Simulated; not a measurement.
# Structure of SrZrO₃

SrZrO₃, tetragonal, space group I4/mcm (No. 140), with a = 5.678 Å and c = 8.266 Å. The picture shows the structure after relaxing cell and atoms with LDA.

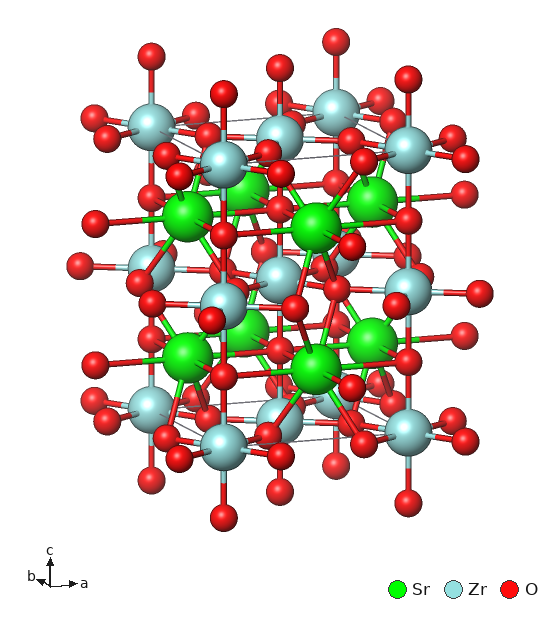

Atoms beyond the cell are drawn where they complete the neighbours of those inside.

Around each Sr lie eight O, four at 2.55 Å and four at 2.84 Å. Around each Zr lie six O, at the corners of a regular octahedron, 2.07 Å away. The ZrO₆ octahedra share corners with one another. The bonds link all atoms into one three-dimensional net.

With 4 formula units in a cell of 266.5 Å³ the density is 5.65 g/cm³. This arrangement was built for the calculation; it isn't taken from a measured crystal.

Cost of the run (cell relaxation, LDA, SrZrO3, 10 atoms, k-mesh 6×6×6, cutoff 420 eV): 14 s of wall time on 4 threads of Intel Xeon 6975P-C (Granite Rapids), shared host.
